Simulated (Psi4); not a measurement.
## Single-point calculation of Si$_{2}$H$_{5}$O$_{6}$

The run: single-point calculation of Si$_{2}$H$_{5}$O$_{6}$, multiplicity 2. Method and program: MP2/def2-SVP, UHF (Psi4 1.11).

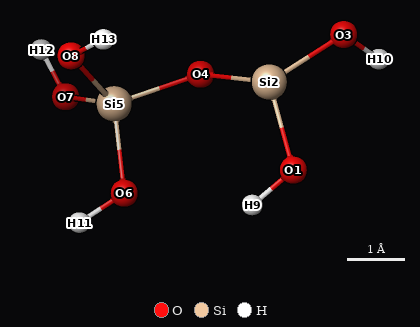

Fig. 1: The structure (ball-and-stick view, seen at a tilt; atoms are numbered from 1 in the order of the input). Bond lengths as drawn: H–O 0.96 Å and O–Si 1.62 to 1.64 Å.

**Input (calc.inp)**
```
memory 1600 MB

molecule {
  0 2
  O     -1.128140     0.998840    -1.724240
  Si    -0.854130    -0.483910    -1.106030
  O     -1.046820    -1.569940    -2.294730
  O      0.618750    -0.535010    -0.414950
  Si     1.132590     0.243100     0.919230
  O      0.783030     1.812660     0.597270
  O      2.730280     0.115100     1.165410
  O      0.368200    -0.341800     2.234310
  H     -0.705570     1.712520    -1.234420
  H     -0.763300    -1.305240    -3.170900
  H      1.023560     2.464470     1.256880
  H      3.031800    -0.654930     1.649410
  H     -0.530270    -0.644320     2.063930
  symmetry c1
}

set basis def2-SVP
set reference uhf
set num_frozen_docc 16

energy('mp2')
```

Machine: 1 thread of Intel Xeon (Granite Rapids), 64 GiB of memory available, shared host.

Launch command:
```bash
psi4 -i calc.inp -o calc.out -n 1
```

**What the program printed**
```
Psi4 1.11 release

    SCF Algorithm Type (re)set to DF.

   => Loading Basis Set <=

    Name: DEF2-SVP
    Role: ORBITAL
    Keyword: BASIS

         ---------------------------------------------------------
                                   SCF
                              UHF Reference
                        1 Threads,   1525 MiB Core
         ---------------------------------------------------------

  ==> Geometry <==

    Molecular point group: c1
    Full point group: C1

    Geometry (in Angstrom), charge = 0, multiplicity = 2:

       Center              X                  Y                   Z               Mass
    ------------   -----------------  -----------------  -----------------  -----------------
         O           -1.427929759490     0.982767106717    -1.650047564946    15.994914619570
         SI          -1.153919759490    -0.499982893283    -1.031837564946    27.976926534650
         O           -1.346609759490    -1.586012893283    -2.220537564946    15.994914619570
         O            0.318960240510    -0.551082893283    -0.340757564946    15.994914619570
         SI           0.832800240510     0.227027106717     0.993422435054    27.976926534650
         O            0.483240240510     1.796587106717     0.671462435054    15.994914619570
         O            2.430490240510     0.099027106717     1.239602435054    15.994914619570
         O            0.068410240510    -0.357872893283     2.308502435054    15.994914619570
         H           -1.005359759490     1.696447106717    -1.160227564946     1.007825032230
         H           -1.063089759490    -1.321312893283    -3.096707564946     1.007825032230
         H            0.723770240510     2.448397106717     1.331072435054     1.007825032230
         H            2.732010240510    -0.671002893283     1.723602435054     1.007825032230
         H           -0.830059759490    -0.660392893283     2.138122435054     1.007825032230

  Running in c1 symmetry.

  Rotational constants: A =      0.09297  B =      0.02980  C =      0.02727 [cm^-1]
  Rotational constants: A =   2787.26030  B =    893.32485  C =    817.53272 [MHz]
  Nuclear repulsion =  607.969499126088522

  Charge       = 0
  Multiplicity = 2
  Electrons    = 81
  Nalpha       = 41
  Nbeta        = 40

  ==> Algorithm <==

  SCF Algorithm Type is DF.
  DIIS enabled.
  MOM disabled.
  Fractional occupation disabled.
  Guess Type is SAD.
  Energy threshold   = 1.00e-08
  Density threshold  = 1.00e-08
  Integral threshold = 1.00e-12

  ==> Primary Basis <==

  Basis Set: DEF2-SVP
    Blend: DEF2-SVP
    Number of shells: 67
    Number of basis functions: 145
    Number of Cartesian functions: 153
    Spherical Harmonics?: true
    Max angular momentum: 2

   => Loading Basis Set <=

    Name: (DEF2-SVP AUX)
    Role: JKFIT
    Keyword: DF_BASIS_SCF

  ==> Integral Setup <==

  DFHelper Memory: AOs need 0.122 GiB; user supplied 1.118 GiB.
  SCF_SUBTYPE=INCORE selected. In-core MEM_DF algorithm will be used.
  Using in-core AOs.

  ==> MemDFJK: Density-Fitted J/K Matrices <==

    J tasked:                   Yes
    K tasked:                   Yes
    wK tasked:                   No
    Memory [MiB]:              1144
    Algorithm:                 Core
    Schwarz Cutoff:           1E-12
    Mask sparsity (%):      10.6540
    Fitting Condition:        1E-10

   => Auxiliary Basis Set <=

  Basis Set: (DEF2-SVP AUX)
    Blend: DEF2-UNIVERSAL-JKFIT
    Number of shells: 256
    Number of basis functions: 808
    Number of Cartesian functions: 968
    Spherical Harmonics?: true
    Max angular momentum: 4

  Minimum eigenvalue in the overlap matrix is 1.2704789818E-02.
  Reciprocal condition number of the overlap matrix is 2.7031376660E-03.
    Using symmetric orthogonalization.

  ==> Pre-Iterations <==

  SCF Guess: Superposition of Atomic Densities via on-the-fly atomic UHF (no occupation information).

   -------------------------
    Irrep   Nso     Nmo
   -------------------------
     A        145     145
   -------------------------
    Total     145     145
   -------------------------

  ==> Iterations <==

                           Total Energy        Delta E     RMS |[F,P]|

   @DF-UHF iter SAD: -1028.09687557803113   -1.02810e+03   0.00000e+00
   @DF-UHF iter   1: -1029.38198089003390   -1.28511e+00   6.26335e-03 ADIIS/DIIS
   @DF-UHF iter   2: -1029.62362858931260   -2.41648e-01   3.60193e-03 ADIIS/DIIS
   @DF-UHF iter   3: -1029.72040489190272   -9.67763e-02   3.62037e-04 ADIIS/DIIS
   @DF-UHF iter   4: -1029.72271186826242   -2.30698e-03   7.22273e-05 DIIS
   @DF-UHF iter   5: -1029.72283336830378   -1.21500e-04   2.95820e-05 DIIS
   @DF-UHF iter   6: -1029.72285309744211   -1.97291e-05   1.19724e-05 DIIS
   @DF-UHF iter   7: -1029.72285767277822   -4.57534e-06   3.96573e-06 DIIS
   @DF-UHF iter   8: -1029.72285834690774   -6.74130e-07   1.29451e-06 DIIS
   @DF-UHF iter   9: -1029.72285840696532   -6.00576e-08   5.17833e-07 DIIS
   @DF-UHF iter  10: -1029.72285841386133   -6.89602e-09   2.30655e-07 DIIS
   @DF-UHF iter  11: -1029.72285841513826   -1.27693e-09   8.71226e-08 DIIS
   @DF-UHF iter  12: -1029.72285841537450   -2.36241e-10   3.57658e-08 DIIS
   @DF-UHF iter  13: -1029.72285841541429   -3.97904e-11   1.59093e-08 DIIS
   @DF-UHF iter  14: -1029.72285841542043   -6.13909e-12   6.93143e-09 DIIS
  Energy and wave function converged.

  ==> Post-Iterations <==

   @Spin Contamination Metric:   2.475441929E-03
   @S^2 Expected:                7.500000000E-01
   @S^2 Observed:                7.524754419E-01
   @S   Expected:                5.000000000E-01
   @S   Observed:                5.000000000E-01

    Orbital Energies [Eh]
    ---------------------

    Alpha Occupied:

       1A    -68.851459     2A    -68.823836     3A    -20.571036
       4A    -20.569020     5A    -20.563307     6A    -20.561394
       7A    -20.554969     8A    -20.550967     9A     -6.206837
      10A     -6.185923    11A     -4.320031    12A     -4.319650
      13A     -4.319571    14A     -4.300258    15A     -4.294839
      16A     -4.294330    17A     -1.382764    18A     -1.351942
      19A     -1.333596    20A     -1.328296    21A     -1.322516
      22A     -1.316995    23A     -0.810095    24A     -0.765535
      25A     -0.733998    26A     -0.720131    27A     -0.708244
      28A     -0.701080    29A     -0.634809    30A     -0.605209
      31A     -0.589060    32A     -0.576798    33A     -0.567760
      34A     -0.557530    35A     -0.545400    36A     -0.543330
      37A     -0.526961    38A     -0.523418    39A     -0.516153
      40A     -0.509447    41A     -0.337730

    Alpha Virtual:

      42A      0.151303    43A      0.181585    44A      0.194651
      45A      0.202187    46A      0.224789    47A      0.254757
      48A      0.267531    49A      0.301699    50A      0.323876
      51A      0.338178    52A      0.345131    53A      0.377638
      54A      0.422337    55A      0.494097    56A      0.565013
      57A      0.595314    58A      0.605475    59A      0.615602
      60A      0.653160    61A      0.670349    62A      0.684229
      63A      0.697559    64A      0.753190    65A      0.785801
      66A      0.842166    67A      0.875728    68A      0.882478
      69A      0.895434    70A      0.925687    71A      0.943059
      72A      1.049930    73A      1.060619    74A      1.072381
      75A      1.113968    76A      1.161941    77A      1.190194
      78A      1.252633    79A      1.261396    80A      1.270262
      81A      1.285702    82A      1.295474    83A      1.319147
      84A      1.341731    85A      1.366340    86A      1.388188
      87A      1.411300    88A      1.426600    89A      1.435465
      90A      1.446192    91A      1.480639    92A      1.493610
      93A      1.541276    94A      1.558280    95A      1.570216
      96A      1.597651    97A      1.616949    98A      1.690342
      99A      1.708346   100A      1.721107   101A      1.729476
     102A      1.738159   103A      1.749261   104A      1.775049
     105A      1.792956   106A      1.937250   107A      1.947829
     108A      1.960022   109A      1.998027   110A      2.012007
     111A      2.536361   112A      2.551676   113A      2.558153
     114A      2.565153   115A      2.566626   116A      2.953360
     117A      2.962149   118A      2.994475   119A      3.030882
     120A      3.070059   121A      3.118355   122A      3.151190
     123A      3.196981   124A      3.208980   125A      3.232300
     126A      3.252021   127A      3.304165   128A      3.312504
     129A      3.323106   130A      3.334115   131A      3.339303
     132A      3.354948   133A      3.358372   134A      3.404377
     135A      3.446008   136A      3.565680   137A      3.580409
     138A      3.594442   139A      3.604429   140A      3.621751
     141A      4.073483   142A      4.082584   143A      4.105403
     144A      4.115307   145A      4.140106

    Beta Occupied:

       1A    -68.851494     2A    -68.817988     3A    -20.571044
       4A    -20.568933     5A    -20.563253     6A    -20.556505
       7A    -20.552294     8A    -20.546343     9A     -6.206895
      10A     -6.176139    11A     -4.320137    12A     -4.319658
      13A     -4.319615    14A     -4.291141    15A     -4.290692
      16A     -4.282471    17A     -1.378545    18A     -1.343502
      19A     -1.333315    20A     -1.327806    21A     -1.313345
      22A     -1.305311    23A     -0.803721    24A     -0.752026
      25A     -0.732660    26A     -0.719224    27A     -0.700811
      28A     -0.691645    29A     -0.619162    30A     -0.600276
      31A     -0.585408    32A     -0.568295    33A     -0.565526
      34A     -0.552796    35A     -0.540296    36A     -0.529576
      37A     -0.521487    38A     -0.518474    39A     -0.513098
      40A     -0.502391

    Beta Virtual:

      41A      0.075916    42A      0.162330    43A      0.190194
      44A      0.198590    45A      0.217949    46A      0.245133
      47A      0.274384    48A      0.286162    49A      0.314696
      50A      0.329299    51A      0.341595    52A      0.351738
      53A      0.392908    54A      0.445519    55A      0.511698
      56A      0.574166    57A      0.605787    58A      0.612720
      59A      0.623339    60A      0.666703    61A      0.677467
      62A      0.695276    63A      0.721876    64A      0.776168
      65A      0.793811    66A      0.871258    67A      0.877751
      68A      0.898476    69A      0.909091    70A      0.932649
      71A      0.944752    72A      1.050629    73A      1.063080
      74A      1.077242    75A      1.118476    76A      1.167872
      77A      1.191655    78A      1.254815    79A      1.266171
      80A      1.276137    81A      1.288433    82A      1.298295
      83A      1.320805    84A      1.346942    85A      1.368168
      86A      1.391076    87A      1.418219    88A      1.428915
      89A      1.438029    90A      1.446573    91A      1.482587
      92A      1.497768    93A      1.546851    94A      1.563629
      95A      1.571497    96A      1.600356    97A      1.620032
      98A      1.692289    99A      1.709623   100A      1.721808
     101A      1.730442   102A      1.740305   103A      1.751724
     104A      1.776120   105A      1.796704   106A      1.940164
     107A      1.948579   108A      1.960442   109A      1.998806
     110A      2.013109   111A      2.536671   112A      2.551750
     113A      2.558244   114A      2.567348   115A      2.569045
     116A      2.954287   117A      2.966072   118A      3.001998
     119A      3.037119   120A      3.072505   121A      3.124264
     122A      3.154905   123A      3.197951   124A      3.209690
     125A      3.235719   126A      3.252771   127A      3.305222
     128A      3.312625   129A      3.329248   130A      3.335708
     131A      3.341444   132A      3.357143   133A      3.360727
     134A      3.408000   135A      3.451231   136A      3.569730
     137A      3.581553   138A      3.599605   139A      3.608242
     140A      3.623220   141A      4.074304   142A      4.084102
     143A      4.106168   144A      4.115633   145A      4.142663

    Final Occupation by Irrep:
              A
    DOCC [    40 ]
    SOCC [     1 ]
    NA   [    41 ]
    NB   [    40 ]

  @DF-UHF Final Energy: -1029.72285841542043

   => Energetics <=

    Nuclear Repulsion Energy =            607.9694991260885217
    One-Electron Energy =               -2638.3351847548265141
    Two-Electron Energy =                1000.6428272133175597
    Total Energy =                      -1029.7228584154204327

  UHF NO Occupations:
  HONO-2 :   39  A 1.9997292
  HONO-1 :   40  A 1.9992394
  HONO-0 :   41  A 1.0000000
  LUNO+0 :   42  A 0.0007606
  LUNO+1 :   43  A 0.0002708
  LUNO+2 :   44  A 0.0000889
  LUNO+3 :   45  A 0.0000404

Computation Completed

Properties will be evaluated at   0.000000,   0.000000,   0.000000 [a0]

Properties computed using the SCF density matrix

 Multipole Moments:

 ------------------------------------------------------------------------------------
     Multipole            Electronic (a.u.)      Nuclear  (a.u.)        Total (a.u.)
 ------------------------------------------------------------------------------------

 L = 1.  Multiply by 2.5417464519 to convert [e a0] to [Debye]
 Dipole X            :         -0.3096214            0.5179541            0.2083326
 Dipole Y            :         -1.1225318            1.3947230            0.2721913
 Dipole Z            :         -0.1891721            0.8765442            0.6873722
 Magnitude           :                                                    0.7680957

 ------------------------------------------------------------------------------------

	total time  =          4 seconds =       0.07 minutes

  //>>>>>>>>>>>>>>>>>>>>>>>>>>>>>>>>>>>//
  //               DFMP2               //
  //<<<<<<<<<<<<<<<<<<<<<<<<<<<<<<<<<<<//

   => Loading Basis Set <=

    Name: (DEF2-SVP AUX)
    Role: RIFIT
    Keyword: DF_BASIS_MP2

	 --------------------------------------------------------
	                          DF-MP2
	      2nd-Order Density-Fitted Moller-Plesset Theory
	              UMP2 Wavefunction,   1 Threads

	 --------------------------------------------------------

	 --------------------------------------------------------
	                 NBF =   145, NAUX =   482
	 --------------------------------------------------------
	   CLASS    FOCC     OCC    AOCC    AVIR     VIR    FVIR
	   ALPHA      16      41      25     104     104       0
	    BETA      16      40      24     105     105       0
	 --------------------------------------------------------

	-----------------------------------------------------------
	 ==================> DF-MP2 Energies <====================
	-----------------------------------------------------------
	 Reference Energy          =   -1029.7228584154204327 [Eh]
	 Singles Energy            =      -0.0000000000000000 [Eh]
	 Same-Spin Energy          =      -0.3441036205553049 [Eh]
	 Opposite-Spin Energy      =      -0.9235537145065199 [Eh]
	 Correlation Energy        =      -1.2676573350618248 [Eh]
	 Total Energy              =   -1030.9905157504822455 [Eh]
	-----------------------------------------------------------
	 ================> DF-SCS-MP2 Energies <==================
	-----------------------------------------------------------
	 SCS Same-Spin Scale       =       0.3333333333333333 [-]
	 SCS Opposite-Spin Scale   =       1.2000000000000000 [-]
	 SCS Same-Spin Energy      =      -0.1147012068517683 [Eh]
	 SCS Opposite-Spin Energy  =      -1.1082644574078238 [Eh]
	 SCS Correlation Energy    =      -1.2229656642595921 [Eh]
	 SCS Total Energy          =   -1030.9458240796800510 [Eh]
	-----------------------------------------------------------

	total time  =          1 seconds =       0.02 minutes

    Psi4 run time: 0:00:05.01
```

**Results in brief**

```json
{"quantity": "outcome", "value": "converged"}
{"quantity": "total energy", "value": "−1030.990516 hartree"}
{"quantity": "SCF energy", "value": "−1029.722858 hartree"}
{"quantity": "MP2 energy", "value": "−1030.990516 hartree"}
{"quantity": "correlation energy", "value": "−1.267657 hartree"}
{"quantity": "basis functions", "value": "145"}
{"quantity": "⟨S²⟩", "value": "0.752"}
{"quantity": "wall time", "value": "6 s"}
{"quantity": "peak memory", "value": "0.35 GiB"}
```
